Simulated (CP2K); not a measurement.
# Morpholine: bond lengths and angles

Morpholine (C₄H₉NO), its geometry optimised with PBE in CP2K. Hydrogen atoms carry no label.

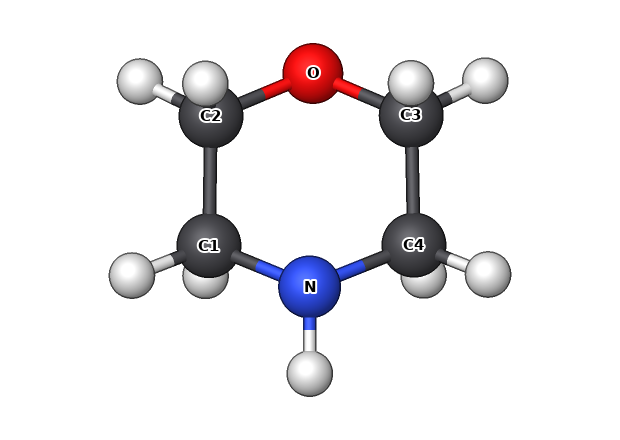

The atoms other than hydrogen don't lie in one plane. Among the bonds without hydrogen the shortest is an O–C bond with 1.438 Å, the longest a C–C bond with 1.525 Å.

```
 bond  length (Å)
C1–C2       1.525
 C1–N       1.469
 C2–O       1.438
 O–C3       1.438
C3–C4       1.525
 C4–N       1.469
```

| angle | degrees |
| --- | --- |
| C2–C1–N | 108.7 |
| C1–C2–O | 111.3 |
| C2–O–C3 | 110.1 |
| O–C3–C4 | 111.3 |
| C3–C4–N | 108.7 |
| C1–N–C4 | 110.5 |

Cost of the run (CP2K, relaxation, PBE, C4H9NO, 15 atoms, basis TZV2P-MOLOPT): 3.9 min of wall time on 2 threads of Arm Neoverse V2, shared host.
